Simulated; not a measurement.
## Electronic structure of Ni15Sn in real space

Input file:

```
crystal:
  lattice:
    - [-3.5780217773, 3.5780217773, -3.5780217773]
    - [-3.5780217773, -3.5780217773, 3.5780217773]
    - [3.5780217773, 3.5780217773, 3.5780217773]
  atoms:
    - { symbol: Sn, position: [0.0, 0.0, 0.0] }
    - { symbol: Ni, position: [0.7440360815, 0.2559639185, 0.0], spin: 0.62 }
    - { symbol: Ni, position: [0.7440360815, 0.0, 0.2559639185], spin: 0.62 }
    - { symbol: Ni, position: [0.5, 0.5, 0.0], spin: 0.68 }
    - { symbol: Ni, position: [0.511927837, 0.2559639185, 0.2559639185], spin: 0.62 }
    - { symbol: Ni, position: [0.5, 0.0, 0.5], spin: 0.68 }
    - { symbol: Ni, position: [0.2559639185, 0.7440360815, 0.0], spin: 0.62 }
    - { symbol: Ni, position: [0.2559639185, 0.511927837, 0.2559639185], spin: 0.62 }
    - { symbol: Ni, position: [0.2559639185, 0.2559639185, 0.511927837], spin: 0.62 }
    - { symbol: Ni, position: [0.2559639185, 0.0, 0.7440360815], spin: 0.62 }
    - { symbol: Ni, position: [0.0, 0.7440360815, 0.2559639185], spin: 0.62 }
    - { symbol: Ni, position: [0.0, 0.5, 0.5], spin: 0.68 }
    - { symbol: Ni, position: [0.0, 0.2559639185, 0.7440360815], spin: 0.62 }
    - { symbol: Ni, position: [0.7440360815, 0.7440360815, 0.488072163], spin: 0.62 }
    - { symbol: Ni, position: [0.7440360815, 0.488072163, 0.7440360815], spin: 0.62 }
    - { symbol: Ni, position: [0.488072163, 0.7440360815, 0.7440360815], spin: 0.62 }
basis:
  ecutwfc: 420
kpoints:
  mp_grid: { grid: [8, 8, 8] }
hamiltonian:
  xc: pbe
scf:
  occupations: { method: gaussian, width: 0.1 }
output:
  forces: true
  stress: true
  eigenvalues: true
  populations: true
  write_density: true
  write_potential: true
  elf: true
  volumetric_format: npy
magnetization:
  spin_polarized: true
relax:
  adjacent_minimum: "off"
  f_tol: 0.005
  max_steps: 80
  cell: { stress_tol: 0.05 }
```

Launched as:

```sh
dft run input.yaml --threads 4 --pin off --max-ram 10240MiB --backend cpu --events-out ev --progress --plain --runs-dir out
```

Below, planes, directions and counts refer to the conventional cell (a = 7.15 Å, b = 7.15 Å, c = 7.15 Å, α = 90.00°, β = 90.00°, γ = 90.00°).

The fields are those of the relaxed geometry.

Space group Im-3m; a generated structure, not necessarily the stable one; spin-polarised.

Level of theory: DFT PBE, scalar-relativistic, plane waves, PAW.

In a PAW calculation such maps are meaningful between the atoms, not at the nuclei.

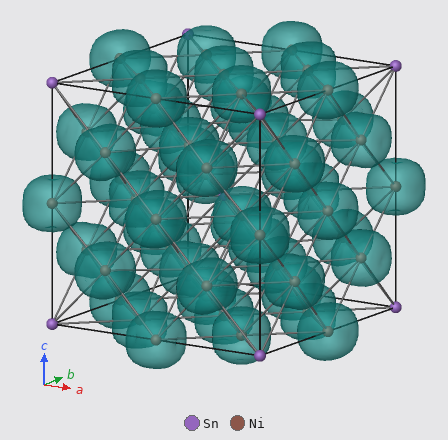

Figure 1. Isosurfaces of the spin density at +0.02 (teal) and −0.02 e/Å³ (pink), seen at an oblique angle. Sticks mark near contacts.

Where is the spin, and how is it ordered?

The spin density sits on Ni: +0.5 μB (×30) in one cell of 32 atoms: parallel moments (a ferromagnetic arrangement) in this solution. The cell of the calculation (16 atoms) carries 7.5 μB of net spin moment. Only one sign reaches the isovalue.

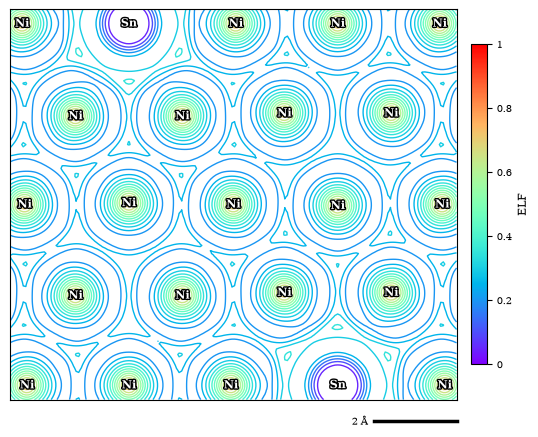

Figure 2. ELF on the (111) plane of the conventional cell.

Read the bonding off the picture.

- The section cuts through Sn and Ni sites.
- Ni–Ni (2.47 Å): the ELF is about 0.25 at the midpoint (no localised pair shows between them).
- Ni–Sn (2.59 Å): the ELF is about 0.30 at the midpoint.
- Ni–Ni (2.53 Å): the ELF is about 0.25 at the midpoint; no shared electron pair shows on this line.
- Ni–Ni (2.59 Å): the ELF is about 0.25 at the midpoint (no localised pair shows between them).
- The features right at Ni lie inside the PAW spheres, where the map follows smoothed inner orbitals and isn't to be read closely.

Does the calculation give a band gap?

It is gapless in this calculation (a metal or semimetal).

Time and hardware: the PBE cell relaxation behind this (16 atoms in its input) took 7.1 min (wall time) on 4 threads of Intel Xeon at 2.5 GHz (Skylake/Cascade Lake), with a peak memory of 2 GiB. The host was shared with other jobs. The program was a development build.
